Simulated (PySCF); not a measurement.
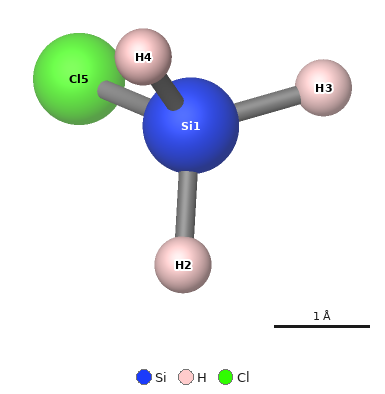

Fig. 1: The structure (ball-and-stick view, seen at a tilt; atoms are numbered from 1 in the order of the input).

**Two runs on SiH₃Cl**

System: SiH₃Cl.
Method of the first run: RKS PBE0-D4/def2-TZVPP, density fitting (PySCF 2.14.0).

The geometry comes from this level: PBE0-D4/def2-TZVP. Text and figures count atoms from 1; the logs count them from 0 in places.

**Input, the first run**
```python
import json, numpy as np
from pyscf import gto, scf, dft, mp, cc
EV, BOHR = 27.211386245988, 0.529177210903
mol = gto.M(atom="""
Si -0.097170 0.312548 -1.072430
H -1.281749 0.991362 -1.645502
H 0.929135 0.095835 -2.117092
H -0.487771 -0.976584 -0.457648
Cl 0.701880 1.516345 0.386659
""", basis="def2-tzvpp", charge=0, spin=0, max_memory=8670, verbose=0)
def mean_field(mol, dm=None):
    mf = dft.RKS(mol, xc="pbe0").density_fit()
    mf.conv_tol = 1e-9; mf.grids.level = 4
    mf.kernel(dm0=dm)
    if not mf.converged: mf = mf.newton().run(mf.mo_coeff, mf.mo_occ)
    assert mf.converged
    return mf
def d4(mol):
    from pyscf.dispersion.dftd4 import DFTD4Dispersion
    real = gto.M(atom=[(mol.atom_pure_symbol(i), mol.atom_coord(i)) for i in range(5)], unit='B', charge=mol.charge, spin=None, basis='def2-svp', verbose=0)
    r = DFTD4Dispersion(real, xc="pbe0", atm=True).get_dispersion(grad=True); return r["energy"], r["gradient"]
def energy_and_gradient(mol, dm=None):
    mf = mean_field(mol, dm); e, g = d4(mol)
    return mf, (mf.e_tot + e) * EV, (mf.nuc_grad_method().kernel()[:5] + g) * EV / BOHR
out = {}
mf = mean_field(mol); e = d4(mol)[0]
out.update(energy=(mf.e_tot + e) * EV, converged=True, dispersion=e * EV)
out['s2'] = mf.spin_square()[0]; out['nelec'] = mol.nelec
print(f"Total energy {out['energy']:.6f} eV, <S^2> {out['s2']:.4f}")
json.dump(out, open("out.json", "w"), default=float)
```

Command:
```bash
OMP_NUM_THREADS=4 python run.py
```

Hardware: 4 threads of Arm Neoverse V2, 108 GiB of memory available, shared host.

**Output (the first run)**
```
Total energy -20443.411526 eV, <S^2> 0.0000
```

For the second run the input was changed thus:
```diff
-    mf = dft.RKS(mol, xc="pbe0").density_fit()
+    mf = dft.RKS(mol, xc="pbe").density_fit()
-    r = DFTD4Dispersion(real, xc="pbe0", atm=True).get_dispersion(grad=True); return r["energy"], r["gradient"]
+    r = DFTD4Dispersion(real, xc="pbe", atm=True).get_dispersion(grad=True); return r["energy"], r["gradient"]
```

What does this change do to the results?

The total energies belong to different models, so their difference says nothing on which is more stable or more accurate. The functional changes from PBE0 to PBE.

**Output (the second run)**
```
Total energy -20441.505158 eV, <S^2> 0.0000
```

**The two runs side by side**

| quantity | the first run | the second run |
| --- | --- | --- |
| outcome | converged | converged |
| total energy (hartree) | −751.281517 | −751.211459 |
| basis functions | 126 | 126 |
| wall time (shared host) | 3.3 s | 3.6 s |
